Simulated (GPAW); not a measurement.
**Core-hole calculation of the C K edge in zinc-blende (SiC)₁₋ₓ(GeC)ₓ at x = 0**

Aim: the C K edge in zinc-blende (SiC)₁₋ₓ(GeC)ₓ at x = 0, one member of a composition series.

Program: GPAW 26.7.0. Level of theory: X-ray absorption from dipole matrix elements to empty bands, plane-wave PAW LDA. Results are calculated unless marked as measured.

## (1) Set-up

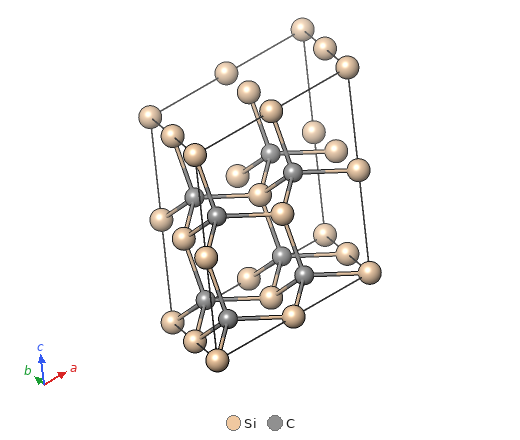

The starting structure, seen slightly off an axis (silicon light orange, carbon grey). Bonds to atoms that aren't drawn are left out. Some periodic images of atoms are drawn too.

As a file:

```cif
data_structure
_symmetry_space_group_name_H-M 'F-43m'
_symmetry_Int_Tables_number 216
_cell_length_a 4.3600
_cell_length_b 4.3600
_cell_length_c 4.3600
_cell_angle_alpha 90.000
_cell_angle_beta 90.000
_cell_angle_gamma 90.000
_cell_volume 82.88
loop_
_atom_site_label
_atom_site_type_symbol
_atom_site_symmetry_multiplicity
_atom_site_Wyckoff_symbol
_atom_site_fract_x
_atom_site_fract_y
_atom_site_fract_z
_atom_site_occupancy
Si1 Si 4 a 0.00000 0.00000 0.00000 1
C1 C 4 c 0.25000 0.75000 0.75000 1
```

## (2) Ground state of the crystal

A plain self-consistent run shows whether there is a gap, which decides the set-up of the core-hole run.

scf.py

```python
import numpy as np
from ase import Atoms
from ase.parallel import parprint, paropen
from gpaw import GPAW, PW, FermiDirac, Mixer, MixerDif, setup_paths
from gpaw.test import gen
setup_paths.insert(0, '.')
gen('C', name='nch1s', xcname='LDA', corehole=(1, 0, 0), write_xml=True)
from gpaw.mpi import world
world.barrier()

atoms = Atoms('SiCSiCSiCSiCSiCSiCSiCSiC',
    cell=[[0, 4.36, 4.36],
     [4.36, 0, 4.36],
     [4.36, 4.36, 0]],
    scaled_positions=[[0, 0, 0],
     [0.125, 0.125, 0.125],
     [0, 0, 0.5],
     [0.125, 0.125, 0.625],
     [0, 0.5, 0],
     [0.125, 0.625, 0.125],
     [1, 0.5, 0.5],
     [0.125, 0.625, 0.625],
     [0.5, 0, 0],
     [0.625, 0.125, 0.125],
     [0.5, 1, 0.5],
     [0.625, 0.125, 0.625],
     [0.5, 0.5, 0],
     [0.625, 0.625, 0.125],
     [0.5, 0.5, 0.5],
     [0.625, 0.625, 0.625]],
    pbc=True)
atoms.calc = calc = GPAW(legacy_gpaw=True, mode=PW(500, force_complex_dtype=True), xc='LDA', setups={1: 'nch1s'},
    kpts={'size': (5, 5, 5), 'gamma': True}, occupations=FermiDirac(0.05),
    charge=0, mixer=Mixer(0.1, 5, 50), maxiter=150,
    convergence={'density': 0.0001, 'eigenstates': 1e-6}, txt='scf.txt')
energy = atoms.get_potential_energy() + calc.get_reference_energy()
ef = calc.get_fermi_level()
out = dict(energy=energy, fermi=ef, forces=atoms.get_forces().tolist())
parprint(f'all-electron energy {energy:.4f} eV, Fermi level {ef:.4f} eV')
ev = np.array([[calc.get_eigenvalues(k, s) for k in range(len(calc.get_ibz_k_points()))] for s in range(calc.get_number_of_spins())])
out['homo'], out['lumo'], out['counts'] = ev[ev < ef].max(), ev[ev > ef].min(), sorted(set((ev < ef).sum((0, 2)).tolist()))
out['filled'] = (ev[:, 0] < ef).sum(1).tolist()
import json
with paropen('out.json', 'w') as f:
    json.dump(out, f)
```

Launch:

```sh
OMP_NUM_THREADS=1 mpirun -n 4 gpaw python scf.py
```

Numbers of over 12 decimals in the logs are rounded to 6 here.

The log of the run:

```text
Input parameters:
  convergence: {density: 0.0001,
                eigenstates: 1e-06}
  kpts: {gamma: True,
         size: (5, 5, 5)}
  maxiter: 150
  mixer: {backend: pulay,
          beta: 0.1,
          method: separate,
          nmaxold: 5,
          weight: 50}
  mode: {ecut: 500.0,
         force_complex_dtype: True,
         name: pw}
  occupations: {fixmagmom: False,
                name: fermi-dirac,
                width: 0.05}
  setups: {1: nch1s}

Initialize ...

[... PAW data sets ...]

Reference energy: -71020.125776  # eV

Spin-paired calculation

[... convergence settings ...]
Symmetries present (total): 6
  [... symmetry matrices ...]

125 k-points: 5 x 5 x 5 Monkhorst-Pack grid
19 k-points in the irreducible part of the Brillouin zone
       k-points in crystal coordinates                weights
   0:     0.00000000    0.00000000    0.00000000          1/125
   1:     0.20000000    0.00000000   -0.20000000          6/125
   2:     0.20000000    0.00000000    0.00000000          6/125
   3:     0.20000000    0.20000000   -0.20000000          6/125
   4:     0.20000000    0.20000000    0.00000000          6/125
   5:     0.20000000    0.20000000    0.20000000          2/125
   6:     0.40000000   -0.20000000   -0.20000000          6/125
   7:     0.40000000    0.00000000   -0.40000000          6/125
   8:     0.40000000    0.00000000   -0.20000000         12/125
   9:     0.40000000    0.00000000    0.00000000          6/125
          ...
  18:     0.40000000    0.40000000    0.40000000          2/125

Wave functions: Plane wave expansion
  Cutoff energy: 500.000 eV
  Number of coefficients (min, max): 4197, 4279
  Pulay-stress correction: 0.000000 eV/Ang^3 (de/decut=0.000000)
  Using FFTW library
  Wavefunction extrapolation:
    Improved wavefunction reuse through dual PAW basis

Occupation numbers: Fermi-Dirac:
  width: 0.0500  # eV

Eigensolver
   Davidson(niter=2)

Densities:
  Coarse grid: 32*32*32 grid
  Fine grid: 64*64*64 grid
  Total Charge: 0.000000

Density mixing:
  Method: separate
  Backend: pulay
  Linear mixing parameter: 0.1
  old densities: 5
  Width of damping distribution: 1.1
  Damping of long wavelength oscillations: 50

[... Hamiltonian set-up ...]
Number of atoms: 16
Number of atomic orbitals: 64
Number of bands in calculation: 43
Number of valence electrons: 64
Bands to converge: occupied

... initialized

Initializing position-dependent things.

Density initialized from atomic densities
Creating initial wave functions:
  43 bands from LCAO basis set

                      Si
                          Si
                        C
                 C
                  C Si
              Si      C
            C
        Si      C
                 C
          C Si
              Si
       Si

Atomic positions and initial magnetic moments

Positions:
   0 Si     0.000000    0.000000    0.000000    ( 0.0000,  0.0000,  0.0000)
   1 C      1.090000    1.090000    1.090000    ( 0.0000,  0.0000,  0.0000)
   2 Si     2.180000    2.180000    0.000000    ( 0.0000,  0.0000,  0.0000)
   3 C      3.270000    3.270000    1.090000    ( 0.0000,  0.0000,  0.0000)
   4 Si     2.180000    0.000000    2.180000    ( 0.0000,  0.0000,  0.0000)
   5 C      3.270000    1.090000    3.270000    ( 0.0000,  0.0000,  0.0000)
   6 Si     4.360000    6.540000    6.540000    ( 0.0000,  0.0000,  0.0000)
[...]
13 C      3.270000    3.270000    5.450000    ( 0.0000,  0.0000,  0.0000)
  14 Si     4.360000    4.360000    4.360000    ( 0.0000,  0.0000,  0.0000)
  15 C      5.450000    5.450000    5.450000    ( 0.0000,  0.0000,  0.0000)

Unit cell:
           periodic     x           y           z      points  spacing
  1. axis:    yes    0.000000    4.360000    4.360000    32     0.1573
  2. axis:    yes    4.360000    0.000000    4.360000    32     0.1573
  3. axis:    yes    4.360000    4.360000    0.000000    32     0.1573

  Lengths:   6.165971   6.165971   6.165971
  Angles:   60.000000  60.000000  60.000000

Effective grid spacing dv^(1/3) = 0.1717

iter:   1  -146.748918
iter:   2  -140.819667   -1.42  -0.56
iter:   3  -132.814350   -0.47  -0.66
iter:   4  -132.697155   -2.31  -1.16
iter:   5  -132.746008   -2.12  -1.41
iter:   6  -132.946839   -1.78  -1.73
iter:   7  -132.699491   -2.34  -1.50
iter:   8  -132.680231   -2.73  -2.02
iter:   9  -132.682363c  -3.97  -2.84
iter:  10  -132.679900c  -3.64  -2.52
iter:  11  -132.679390c  -5.15  -2.90
iter:  12  -132.679349c  -5.40  -3.37
iter:  13  -132.679347c  -7.53c -3.89
iter:  14  -132.679344c  -6.90c -3.96
iter:  15  -132.679344c  -8.59c -4.63c

Converged after 15 iterations.

Dipole moment: (-10.684296, -10.684296, -10.684296) |e|*Ang

Energy contributions relative to reference atoms: (reference = -71020.125776)

Kinetic:       +129.888750
Potential:     -109.348733
External:        +0.000000
XC:            -153.021955
Entropy (-ST):   -0.000000
Local:           -0.197404
SIC:             +0.000000
--------------------------
Free energy:   -132.679344
Extrapolated:  -132.679344

Showing only first 2 kpts
 Kpt  Band  Eigenvalues  Occupancy
  0    30      7.99849    2.00000
  0    31      7.99852    2.00000
  0    32      9.31298    0.00001
  0    33      9.31299    0.00001

  1    30      6.99469    2.00000
  1    31      7.91760    2.00000
  1    32     10.64358    0.00000
  1    33     10.87731    0.00000

Fermi level: 8.67508

Gap: 1.314 eV
Transition (v -> c):
  (s=0, k=0, n=31, [0.00, 0.00, 0.00]) -> (s=0, k=0, n=32, [0.00, 0.00, 0.00])
No difference between direct/indirect transitions

Forces in eV/Ang:
  0 Si    0.00003    0.00003    0.00003
  1 C    -0.00005   -0.00005   -0.00005
  2 Si   -0.00002   -0.00002    0.00003
  3 C     0.00007    0.00007   -0.00005
  4 Si   -0.00002    0.00003   -0.00002
  5 C     0.00007   -0.00005    0.00007
  6 Si    0.00003   -0.00002   -0.00002
[...]
13 C     0.00007    0.00007   -0.00005
 14 Si    0.00003    0.00003    0.00003
 15 C    -0.00005   -0.00005   -0.00005
Scalar-relativistic atomic LDA calculation for C (Carbon, Z=6)
Core hole in 1s state (1s occupation: 2.0)
300 radial gridpoints.
|------------------------------------------------|
|------------------------------------------------|
[... the atom generator's iteration count ...]

Energy contributions:
-------------------------
Kinetic:      +37.233774
XC:            -4.729621
Potential:    -69.944456
-------------------------
Total:        -37.440303

state      eigenvalue         ekin         rmax
-----------------------------------------------
1s^2.0 :    -9.951671    15.733548        0.175
2s^2.0 :    -0.501207     1.649369        1.216
2p^2.0 :    -0.198967     1.233970        1.191
-----------------------------------------------
(units: Bohr and Hartree)

Generating PAW setup
Kinetic energy of the core from tauc = 31.481335
Cutoffs:
rc(s)=1.200
rc(p)=1.200
rc(d)=1.200
rc(vbar)=1.080
rc(comp)=1.200
rc(nct)=1.200

Kinetic energy of the core states: 31.467096
Charge: 0.0
Core electrons: 2.0
Valence electrons: 4.0
Pseudo-core charge: 0.032813
Shape function alpha=6.944
Pseudo-electron charge 4.032078
state    eigenvalue         norm
--------------------------------
2s(2) :    -0.501207     1.045313
*s    :     0.498793
2p(2) :    -0.198967     0.954320
*p    :     0.801033
*d    :     0.000000
--------------------------------

Diagonalizing with gridspacing h=0.050

state   all-electron     PAW
-------------------------------
2s:      -0.501207    -0.501829
2p:      -0.198967    -0.199729
*d:                    0.045938
*f:                    0.074849
-------------------------------
all-electron energy -71152.8051 eV, Fermi level 8.6751 eV
```

Elapsed: 23 s, on 4 MPI ranks of Intel Xeon at 2.60GHz (Ice Lake), shared host; peak memory 0.27 GiB.

The mesh shows a gap of 1.31 eV. The excited electron is kept all the same, so that all members of the series, with or without a gap, are treated alike.

## (3) Reference energy of the cell

The photon energy needs a difference of total energies, so the cell and mesh of the coming hole run are first run without a hole.

Edit scf.py of step 2 so:

```diff
@@ -20,3 +20,3 @@
      [0.125, 0.625, 0.125],
-     [1, 0.5, 0.5],
+     [0, 0.5, 0.5],
      [0.125, 0.625, 0.625],
@@ -24,3 +24,3 @@
      [0.625, 0.125, 0.125],
-     [0.5, 1, 0.5],
+     [0.5, 0, 0.5],
      [0.625, 0.125, 0.625],
@@ -32,3 +32,3 @@
 atoms.calc = calc = GPAW(legacy_gpaw=True, mode=PW(500, force_complex_dtype=True), xc='LDA', setups={1: 'nch1s'},
-    kpts={'size': (5, 5, 5), 'gamma': True}, occupations=FermiDirac(0.05),
+    kpts={'size': (3, 3, 3), 'gamma': True}, occupations=FermiDirac(0.02),
     charge=0, mixer=Mixer(0.1, 5, 50), maxiter=150,
```

The log of the run:

```text
Input parameters:
  convergence: {density: 0.0001,
                eigenstates: 1e-06}
  kpts: {gamma: True,
         size: (3, 3, 3)}
  maxiter: 150
  mixer: {backend: pulay,
          beta: 0.1,
          method: separate,
          nmaxold: 5,
          weight: 50}
  mode: {ecut: 500.0,
         force_complex_dtype: True,
         name: pw}
  occupations: {fixmagmom: False,
                name: fermi-dirac,
[...]
--------------------------------
2s(2) :    -0.501207     1.045313
*s    :     0.498793
2p(2) :    -0.198967     0.954320
*p    :     0.801033
*d    :     0.000000
--------------------------------

Diagonalizing with gridspacing h=0.050

state   all-electron     PAW
-------------------------------
2s:      -0.501207    -0.501829
2p:      -0.198967    -0.199729
*d:                    0.045938
*f:                    0.074849
-------------------------------
all-electron energy -71152.7173 eV, Fermi level 8.7686 eV
[key lines of the parts left out:]
Converged after 13 iterations.
Dipole moment: (-10.663516, -10.663516, -10.663516) |e|*Ang
Free energy:   -132.591506
Fermi level: 8.76864
```

Elapsed: 11 s, on 4 MPI ranks; peak memory 0.23 GiB; 42 s of CPU time.

Reference energy: -71152.717 eV with the cores included.

(Part 1 of 2 ends here.)

[Banner, clock and machine lines of the logs are left out without a mark of their own.]

[Logs are printed without paths, hosts, clocks, repeated set-up lines and the standing remarks that a program may print on its own settings, such as how far it seeks lower states.]

[Hosts, paths, dates, database ids (printed as entryN), source tags and the programs' standing remarks are cut or masked in the printed files.]

[Lists of maxima count a maximum above −3 eV only where it reaches 4 % of the highest in the window and stands out from its surroundings by 2 % of it (1.5 % where it reaches 55 %); shoulders and weaker maxima are passed over, and of the rest the first, up to two pre-edge ones and the few strongest are named.]
